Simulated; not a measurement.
# C$_{3}$H$_{9}$InO$_{2}$ (SMILES C[O][In]([CH3])[O]C): what the fields show

The calculation's input:

```
crystal:
  periodic: [false, false, false]
  atoms:
    - {symbol: C, position_ang: [-2.303888, -0.090207, 0.262688]}
    - {symbol: O, position_ang: [-1.287762, -1.052204, 0.236145]}
    - {symbol: In, position_ang: [0.655086, -0.721485, -0.019816]}
    - {symbol: C, position_ang: [2.073173, -2.298858, -0.065499]}
    - {symbol: O, position_ang: [1.171315, 1.185829, -0.229841]}
    - {symbol: C, position_ang: [0.313963, 2.291667, -0.198569]}
    - {symbol: H, position_ang: [-3.242638, -0.577940, 0.550911]}
    - {symbol: H, position_ang: [-2.466938, 0.378847, -0.717383]}
    - {symbol: H, position_ang: [-2.118248, 0.714719, 0.986436]}
    - {symbol: H, position_ang: [2.856419, -2.102445, 0.665889]}
    - {symbol: H, position_ang: [1.578271, -3.240814, 0.164128]}
    - {symbol: H, position_ang: [2.521607, -2.351265, -1.057350]}
    - {symbol: H, position_ang: [-0.527783, 2.206435, -0.898846]}
    - {symbol: H, position_ang: [-0.105608, 2.471933, 0.800788]}
    - {symbol: H, position_ang: [0.883022, 3.185787, -0.479680]}
basis:
  gaussian: {orbitals: def2-TZVPP}
hamiltonian: {xc: pbe0, dispersion: d4}
output: {orbitals: {seedname: orbitals}}
```

Run with:

```sh
dft run in.yaml --threads 2 --pin off --events-out ev --progress --plain --max-ram 32768MiB --backend cuda --devices 0, --max-vram 18GiB
```

Geometry: PBE0-D4/def2-TZVP; core potentials replace the inner electrons of In.

These are results of RKS PBE0-D4/def2-TZVPP, not measurements.

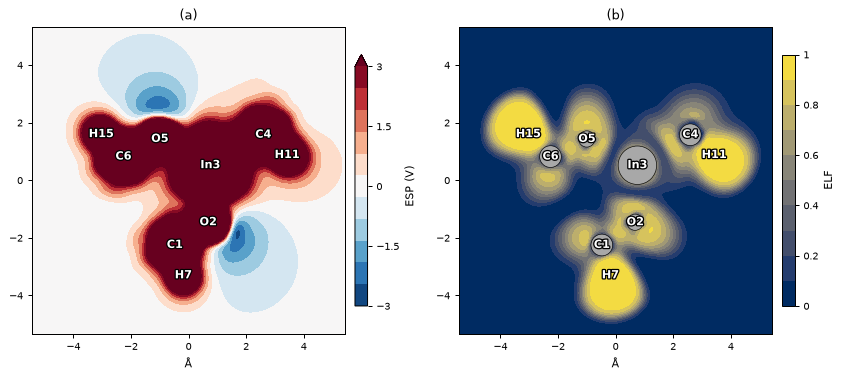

Figure 1. (a) molecular electrostatic potential; (b) ELF on the plane of atoms In3, C4 and H11. Grey discs cover the atomic cores in the ELF map.

Describe what can be read from this map.

Answer. Atoms in the plane: C, O, In and H.
C–O (1.40 Å): the ELF peaks at about 0.85 between the atoms: a polar covalent bond.
In–O (1.99 Å): the ELF peaks at about 0.85 in the valence shell of O, 0.6 Å from its nucleus, and drops to about 0.15 between the two atoms.
C–In (2.12 Å): the ELF peaks at about 0.85 in the valence shell of C, 0.7 Å from its nucleus, and drops to about 0.20 between the two atoms.
C–H (1.09 Å): the ELF climbs to about 1 towards the hydrogen, as it does in any bond to H; an ordinary covalent bond to hydrogen.
The ELF also peaks beside O2 and O5, away from the bonds: lone-pair regions.
In this plane, outside the dense part of the molecule, the potential is most negative (−2.6 V) near O2.

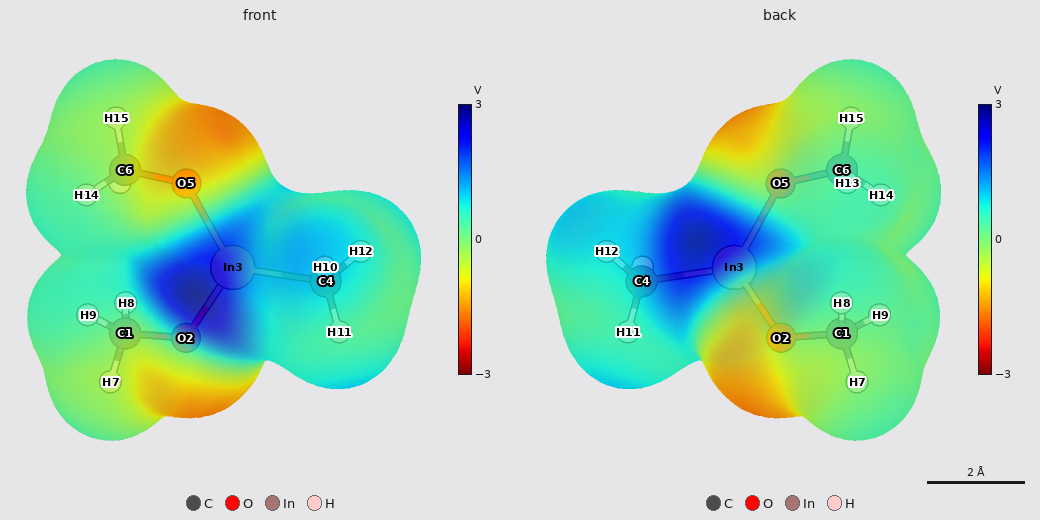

Figure 2. The electrostatic potential painted on the density surface at 0.002 e/bohr³, seen from the front and from behind; the colour scale runs from red (negative) to blue (positive).

Where is the surface potential most negative and most positive?

Answer. The most negative region (about −1.6 V) lies over O2 and O5, the most positive (about +2.7 V) over In3.

The PBE0-D4/def2-TZVPP single point behind this (15 atoms in its input) took 4.5 s on one NVIDIA H100 GPU, with 2 threads of AMD EPYC 7R13. The host and GPU were shared, so the time is rough. The program was a development build.
